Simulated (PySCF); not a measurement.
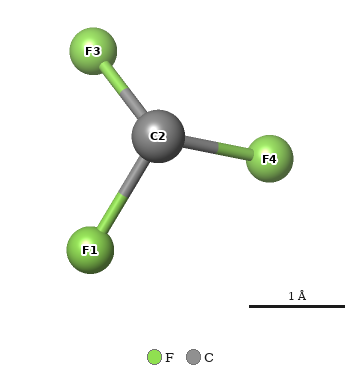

Fig. 1: The structure (ball-and-stick view, seen at a tilt; atoms are numbered from 1 in the order of the input). Bond lengths as drawn: C–F 1.42 Å.

**Run report: CF3 (charge −1), frequency calculation**

System: CF3, charge −1, SMILES F[C-](F)F.
Method: MS2/cc-pwCVDZ, RKS (PySCF 2.14.0).

The geometry comes from this level: PBE0-D4/def2-TZVPD symmetrised. Figures and captions count atoms from 1; the log counts them from 0 in places.

**Input file (run.py)**
```python
# F[C-](F)F
import pyscf.grad
from pyscf import gto, dft
from ase.thermochemistry import IdealGasThermo
from ase.vibrations import Infrared
from pyscf.pbc.tools.pyscf_ase import PySCF, ase_atoms_to_pyscf
from ase.io import read

atoms = read('start.xyz')

system = gto.M(
    atom=ase_atoms_to_pyscf(atoms),
    verbose=3,
    max_memory=1860,
    charge=-1,
    basis='cc-pwcvdz',
)

calc0 = dft.RKS(system)
calc0.xc = 'ms2'
calc0 = calc0.density_fit(auxbasis='cc-pvqz-jkfit')
calc0.grids.level = 2
atoms.calc = PySCF(method=calc0)

e_ev = atoms.get_potential_energy()
print('energy %.6f eV' % e_ev)
vib = Infrared(atoms, delta=0.02)
vib.run()
vib.summary()
th = IdealGasThermo(vib.get_energies(), 'nonlinear', potentialenergy=e_ev, atoms=atoms, symmetrynumber=3, spin=0.0, ignore_imag_modes=True)
g_ev = th.get_gibbs_energy(298.15, 101325.0)
```

**File start.xyz**
```
4

F     -1.228737     0.028720     0.283704
C     -0.073687    -0.111012    -0.530132
F      0.663484    -1.044379     0.245294
F      0.611878     1.085878    -0.193865
```

Run as:
```bash
OMP_NUM_THREADS=1 python run.py
```

**What the program printed**
```
converged SCF energy = -337.634762844285
energy -9187.509866 eV
converged SCF energy = -337.634762844281
--------------- DFRKS_Scanner gradients ---------------
         x                y                z
0 F     0.0199725971    -0.0028687064    -0.0174883878
1 C     0.0048908865     0.0073195882     0.0349310932
2 F    -0.0134148103     0.0156717227    -0.0167316225
3 F    -0.0126031731    -0.0214465222    -0.0090164368
----------------------------------------------
converged SCF energy = -337.634762844255

WARN: System has nonzero charge -1; the dipole moment is origin-dependent.
Location of origin: [0. 0. 0.]

Dipole moment(X, Y, Z, Debye):  0.21059,  0.31704,  1.51173
converged SCF energy = -337.635177467619
--------------- DFRKS_Scanner gradients ---------------
         x                y                z
0 F     0.0130361402    -0.0023788757    -0.0144948136
1 C     0.0081489826     0.0068926559     0.0326806603
2 F    -0.0115499176     0.0143718056    -0.0168276426
3 F    -0.0108621142    -0.0202086904    -0.0095973092
----------------------------------------------
converged SCF energy = -337.635177467612

WARN: System has nonzero charge -1; the dipole moment is origin-dependent.
Location of origin: [0. 0. 0.]

Dipole moment(X, Y, Z, Debye):  0.30938,  0.31337,  1.48565
converged SCF energy = -337.63407411096
--------------- DFRKS_Scanner gradients ---------------
         x                y                z
0 F     0.0276218438    -0.0034378514    -0.0209449770
1 C     0.0011318844     0.0078143630     0.0375739403
2 F    -0.0154074269     0.0170497231    -0.0166100790
3 F    -0.0144589655    -0.0227481848    -0.0083833446
----------------------------------------------
converged SCF energy = -337.634074110564

WARN: System has nonzero charge -1; the dipole moment is origin-dependent.
Location of origin: [0. 0. 0.]

Dipole moment(X, Y, Z, Debye):  0.11317,  0.32068,  1.53750
converged SCF energy = -337.634634321924
--------------- DFRKS_Scanner gradients ---------------
         x                y                z
0 F     0.0204757733    -0.0047715734    -0.0176692196
1 C     0.0042766606     0.0091858502     0.0356898799
2 F    -0.0147147302     0.0160173435    -0.0162303380
3 F    -0.0112303660    -0.0215026454    -0.0100495060
----------------------------------------------
converged SCF energy = -337.634634321922

WARN: System has nonzero charge -1; the dipole moment is origin-dependent.
Location of origin: [0. 0. 0.]

Dipole moment(X, Y, Z, Debye):  0.19930,  0.34624,  1.51826
converged SCF energy = -337.634812007148
--------------- DFRKS_Scanner gradients ---------------
         x                y                z
0 F     0.0194907350    -0.0009670151    -0.0172673248
1 C     0.0055441214     0.0054385520     0.0341282671
2 F    -0.0121598245     0.0153165002    -0.0172206215
3 F    -0.0140203705    -0.0213831416    -0.0079743513
----------------------------------------------
converged SCF energy = -337.634812007117

WARN: System has nonzero charge -1; the dipole moment is origin-dependent.
Location of origin: [0. 0. 0.]

Dipole moment(X, Y, Z, Debye):  0.22327,  0.28755,  1.50455
converged SCF energy = -337.6341672194
--------------- DFRKS_Scanner gradients ---------------
         x                y                z
0 F     0.0233253464    -0.0031163803    -0.0209658100
1 C     0.0014297130     0.0081039188     0.0408373345
2 F    -0.0130422428     0.0159012701    -0.0180858833
3 F    -0.0127606190    -0.0222003508    -0.0098320899
----------------------------------------------
converged SCF energy = -337.63416721929

WARN: System has nonzero charge -1; the dipole moment is origin-dependent.
Location of origin: [0. 0. 0.]

Dipole moment(X, Y, Z, Debye):  0.14412,  0.32293,  1.57559
converged SCF energy = -337.635227483511
--------------- DFRKS_Scanner gradients ---------------
         x                y                z
0 F     0.0168877340    -0.0026630013    -0.0141376063
1 C     0.0080209393     0.0065762162     0.0292049125
2 F    -0.0137568709     0.0154344112    -0.0153963440
3 F    -0.0124253900    -0.0206895120    -0.0082186876
----------------------------------------------
converged SCF energy = -337.635227483115

WARN: System has nonzero charge -1; the dipole moment is origin-dependent.
Location of origin: [0. 0. 0.]

Dipole moment(X, Y, Z, Debye):  0.27695,  0.31120,  1.44655
converged SCF energy = -337.634777658177
--------------- DFRKS_Scanner gradients ---------------
         x                y                z
0 F     0.0237491908    -0.0035491078    -0.0210966962
1 C    -0.0044827917     0.0071995179     0.0344511976
2 F    -0.0106158958     0.0146275165    -0.0144145887
3 F    -0.0099096529    -0.0196199591    -0.0074112193
----------------------------------------------
converged SCF energy = -337.63477765812

WARN: System has nonzero charge -1; the dipole moment is origin-dependent.
Location of origin: [0. 0. 0.]

Dipole moment(X, Y, Z, Debye):  0.09918,  0.31825,  1.51800
converged SCF energy = -337.634402701715
--------------- DFRKS_Scanner gradients ---------------
         x                y                z
0 F     0.0166333732    -0.0022547869    -0.0142606569
1 C     0.0139567056     0.0075396549     0.0360660734
2 F    -0.0163058598     0.0168785972    -0.0192249476
3 F    -0.0153590304    -0.0234756701    -0.0107123960
----------------------------------------------
converged SCF energy = -337.634402701353

WARN: System has nonzero charge -1; the dipole moment is origin-dependent.
Location of origin: [0. 0. 0.]

Dipole moment(X, Y, Z, Debye):  0.32013,  0.31567,  1.50587
converged SCF energy = -337.634862617635
--------------- DFRKS_Scanner gradients ---------------
         x                y                z
0 F     0.0195178025    -0.0012614325    -0.0167581958
1 C     0.0050198042    -0.0018543270     0.0339174192
2 F    -0.0148364307     0.0183836716    -0.0193900436
3 F    -0.0108824141    -0.0169255982    -0.0062167370
----------------------------------------------
converged SCF energy = -337.634862617784

WARN: System has nonzero charge -1; the dipole moment is origin-dependent.
Location of origin: [0. 0. 0.]

Dipole moment(X, Y, Z, Debye):  0.21291,  0.20777,  1.52078
converged SCF energy = -337.634315768918
--------------- DFRKS_Scanner gradients ---------------
         x                y                z
0 F     0.0203686188    -0.0044899046    -0.0182024310
1 C     0.0053748050     0.0168439461     0.0364067572
2 F    -0.0122014016     0.0131535619    -0.0142771485
3 F    -0.0146841935    -0.0265212922    -0.0120309292
----------------------------------------------
converged SCF energy = -337.63431576884

WARN: System has nonzero charge -1; the dipole moment is origin-dependent.
Location of origin: [0. 0. 0.]

Dipole moment(X, Y, Z, Debye):  0.21035,  0.42669,  1.50244
converged SCF energy = -337.635817839751
--------------- DFRKS_Scanner gradients ---------------
         x                y                z
0 F     0.0176229348    -0.0021280830    -0.0120272153
1 C     0.0040228314     0.0060107408     0.0200960792
2 F    -0.0115622681     0.0140091310    -0.0114359633
3 F    -0.0114275125    -0.0193762728    -0.0055966693
----------------------------------------------
converged SCF energy = -337.635817839691

WARN: System has nonzero charge -1; the dipole moment is origin-dependent.
Location of origin: [0. 0. 0.]

Dipole moment(X, Y, Z, Debye):  0.21648,  0.32605,  1.44381
converged SCF energy = -337.633146662189
--------------- DFRKS_Scanner gradients ---------------
         x                y                z
0 F     0.0226410324    -0.0036652130    -0.0231650888
1 C     0.0056643933     0.0084999691     0.0501826823
2 F    -0.0154640540     0.0175741437    -0.0222163458
3 F    -0.0138012120    -0.0235999918    -0.0124215473
----------------------------------------------
converged SCF energy = -337.633146662172

WARN: System has nonzero charge -1; the dipole moment is origin-dependent.
Location of origin: [0. 0. 0.]

Dipole moment(X, Y, Z, Debye):  0.20437,  0.30765,  1.57887
converged SCF energy = -337.634305288347
--------------- DFRKS_Scanner gradients ---------------
         x                y                z
0 F     0.0219638412    -0.0042026477    -0.0171175407
1 C     0.0078641746     0.0060657935     0.0369828538
2 F    -0.0175148953     0.0185330893    -0.0185324523
3 F    -0.0133822845    -0.0215665087    -0.0096065724
----------------------------------------------
converged SCF energy = -337.634305288218

WARN: System has nonzero charge -1; the dipole moment is origin-dependent.
Location of origin: [0. 0. 0.]

Dipole moment(X, Y, Z, Debye):  0.26598,  0.27713,  1.53024
converged SCF energy = -337.635066109783
--------------- DFRKS_Scanner gradients ---------------
         x                y                z
0 F     0.0180980646    -0.0016420368    -0.0178364413
1 C     0.0020144929     0.0084088414     0.0330132268
2 F    -0.0095255594     0.0130564757    -0.0150720297
3 F    -0.0118221710    -0.0213038387    -0.0084415755
----------------------------------------------
converged SCF energy = -337.635066109722

WARN: System has nonzero charge -1; the dipole moment is origin-dependent.
Location of origin: [0. 0. 0.]

Dipole moment(X, Y, Z, Debye):  0.15377,  0.35749,  1.49277
converged SCF energy = -337.635087637173
--------------- DFRKS_Scanner gradients ---------------
         x                y                z
0 F     0.0186498883    -0.0025233687    -0.0172549396
1 C     0.0040189971     0.0098630485     0.0333302270
2 F    -0.0108212122     0.0103929356    -0.0143380446
3 F    -0.0128597513    -0.0190264078    -0.0099710173
----------------------------------------------
converged SCF energy = -337.63508763716

WARN: System has nonzero charge -1; the dipole moment is origin-dependent.
Location of origin: [0. 0. 0.]

Dipole moment(X, Y, Z, Debye):  0.17939,  0.39210,  1.49390
converged SCF energy = -337.634227789596
--------------- DFRKS_Scanner gradients ---------------
         x                y                z
0 F     0.0213248348    -0.0032200987    -0.0177150701
1 C     0.0059732382     0.0045412766     0.0367519135
2 F    -0.0162749887     0.0213599493    -0.0194024655
3 F    -0.0123142941    -0.0240581401    -0.0079901323
----------------------------------------------
converged SCF energy = -337.634227789184

WARN: System has nonzero charge -1; the dipole moment is origin-dependent.
Location of origin: [0. 0. 0.]

Dipole moment(X, Y, Z, Debye):  0.24152,  0.24353,  1.52915
converged SCF energy = -337.634190272839
--------------- DFRKS_Scanner gradients ---------------
         x                y                z
0 F     0.0198554951    -0.0023600359    -0.0188427946
1 C     0.0073991966     0.0047343648     0.0406207578
2 F    -0.0152147844     0.0183057313    -0.0200281514
3 F    -0.0131763308    -0.0219096994    -0.0098245994
----------------------------------------------
converged SCF energy = -337.634190272814

WARN: System has nonzero charge -1; the dipole moment is origin-dependent.
Location of origin: [0. 0. 0.]

Dipole moment(X, Y, Z, Debye):  0.24949,  0.26427,  1.57253
converged SCF energy = -337.635210041189
--------------- DFRKS_Scanner gradients ---------------
         x                y                z
0 F     0.0200686767    -0.0033554509    -0.0161506284
1 C     0.0025704406     0.0096608071     0.0293908233
2 F    -0.0117691265     0.0132365326    -0.0135410166
3 F    -0.0120376061    -0.0209622531    -0.0082245542
----------------------------------------------
converged SCF energy = -337.635210040839

WARN: System has nonzero charge -1; the dipole moment is origin-dependent.
Location of origin: [0. 0. 0.]

Dipole moment(X, Y, Z, Debye):  0.17179,  0.36974,  1.44961
converged SCF energy = -337.634332115752
--------------- DFRKS_Scanner gradients ---------------
         x                y                z
0 F     0.0218264341    -0.0014165250    -0.0176652307
1 C     0.0077123131     0.0092080150     0.0362223035
2 F    -0.0141920316     0.0153860129    -0.0173000814
3 F    -0.0164310291    -0.0246442599    -0.0094888874
----------------------------------------------
converged SCF energy = -337.634332115686

WARN: System has nonzero charge -1; the dipole moment is origin-dependent.
Location of origin: [0. 0. 0.]

Dipole moment(X, Y, Z, Debye):  0.26226,  0.35924,  1.51275
converged SCF energy = -337.63504902171
--------------- DFRKS_Scanner gradients ---------------
         x                y                z
0 F     0.0182225523    -0.0042124102    -0.0173332656
1 C     0.0021377761     0.0056046324     0.0336854144
2 F    -0.0126322113     0.0159320435    -0.0161679215
3 F    -0.0089434110    -0.0185111310    -0.0085678561
----------------------------------------------
converged SCF energy = -337.635049021648

WARN: System has nonzero charge -1; the dipole moment is origin-dependent.
Location of origin: [0. 0. 0.]

Dipole moment(X, Y, Z, Debye):  0.15757,  0.27412,  1.51054
converged SCF energy = -337.634011494443
--------------- DFRKS_Scanner gradients ---------------
         x                y                z
0 F     0.0212538499    -0.0029294698    -0.0182465133
1 C     0.0068652833     0.0124291155     0.0372039607
2 F    -0.0135377733     0.0182872779    -0.0172185908
3 F    -0.0158274174    -0.0290811227    -0.0099630724
----------------------------------------------
converged SCF energy = -337.634011494174

WARN: System has nonzero charge -1; the dipole moment is origin-dependent.
Location of origin: [0. 0. 0.]

Dipole moment(X, Y, Z, Debye):  0.25240,  0.41835,  1.51316
converged SCF energy = -337.635240199515
--------------- DFRKS_Scanner gradients ---------------
         x                y                z
0 F     0.0187150954    -0.0028086103    -0.0167451062
1 C     0.0032844920     0.0027999914     0.0328539839
2 F    -0.0132724675     0.0132503124    -0.0162751905
3 F    -0.0097805066    -0.0145732186    -0.0082043643
----------------------------------------------
converged SCF energy = -337.635240199412

WARN: System has nonzero charge -1; the dipole moment is origin-dependent.
Location of origin: [0. 0. 0.]

Dipole moment(X, Y, Z, Debye):  0.16897,  0.21458,  1.50993
converged SCF energy = -337.634431613827
--------------- DFRKS_Scanner gradients ---------------
         x                y                z
0 F     0.0193651811    -0.0039145703    -0.0182905375
1 C     0.0066047191     0.0102886413     0.0385249831
2 F    -0.0140025129     0.0146770107    -0.0175263865
3 F    -0.0130525982    -0.0223501489    -0.0108188809
----------------------------------------------
converged SCF energy = -337.634431613623

WARN: System has nonzero charge -1; the dipole moment is origin-dependent.
Location of origin: [0. 0. 0.]

Dipole moment(X, Y, Z, Debye):  0.23189,  0.35426,  1.54917
converged SCF energy = -337.635020681585
--------------- DFRKS_Scanner gradients ---------------
         x                y                z
0 F     0.0205721405    -0.0018352625    -0.0166736735
1 C     0.0032000128     0.0043961836     0.0313001446
2 F    -0.0128328180     0.0166494806    -0.0159234072
3 F    -0.0121515560    -0.0205820691    -0.0072064783
----------------------------------------------
converged SCF energy = -337.635020681502

WARN: System has nonzero charge -1; the dipole moment is origin-dependent.
Location of origin: [0. 0. 0.]

Dipole moment(X, Y, Z, Debye):  0.18888,  0.27901,  1.47371
-------------------------------------
 Mode    Frequency        Intensity
  #    meV     cm^-1   (D/Å)^2 amu^-1
-------------------------------------
  0   17.8i    143.4i     0.0141
  1   17.3i    139.9i     0.0216
  2   14.8i    119.5i     0.0003
  3    1.1i      9.0i     0.3465
  4    0.4       3.4      0.3361
  5    1.3      10.6      0.3543
  6   54.5     439.6      0.0742
  7   54.6     440.7      0.0752
  8   75.8     611.6      0.0012
  9  107.1     863.6      5.4401
 10  107.3     865.3      5.4369
 11  133.4    1076.2      1.8189
-------------------------------------
Zero-point energy: 0.267 eV
Static dipole moment: 1.559 D
Maximum force on atom in `equilibrium`: 1.8524 eV/Å

Enthalpy components at T = 298.15 K:
===============================
Enthalpy components at T = 298.15 K:
===============================
E_pot              -9187.510 eV
E_ZPE                  0.266 eV
Cv_trans (0->T)        0.039 eV
Cv_rot (0->T)          0.039 eV
Cv_vib (0->T)          0.023 eV
-------------------------------
U                  -9187.143 eV
===============================
(C_v -> C_p)           0.026 eV
-------------------------------
H                  -9187.118 eV
===============================

Entropy components at T = 298.15 K and P = 101325.0 Pa:
=================================================
{"":15s}{"S":13s}     {"T*S:13s}
S_trans (1 bar)    0.0016755 eV/K        0.500 eV
S_rot              0.0009380 eV/K        0.280 eV
S_elec             0.0000000 eV/K        0.000 eV
S_vib              0.0001072 eV/K        0.032 eV
S (1 bar -> P)    -0.0000011 eV/K       -0.000 eV
-------------------------------------------------
S                  0.0027196 eV/K        0.811 eV
=================================================

Free energy components at T = 298.15 K and P = 101325.0 Pa:
=======================
    H      -9187.118 eV
 -T*S         -0.811 eV
-----------------------
    G      -9187.928 eV
=======================
```

**Results in brief**

```json
{"quantity": "outcome", "value": "converged"}
{"quantity": "total energy", "value": "−337.634763 hartree"}
{"quantity": "basis functions", "value": "72"}
{"quantity": "zero-point energy", "value": "0.009790 hartree"}
{"quantity": "hardware", "value": "1 thread of Arm Neoverse V2, 24 GiB of memory available, shared host"}
{"quantity": "wall time", "value": "2.5 min"}
{"quantity": "peak memory", "value": "0.54 GiB"}
```

**Remarks**

Settings noted for this run: tied set to false; grid set to 2.
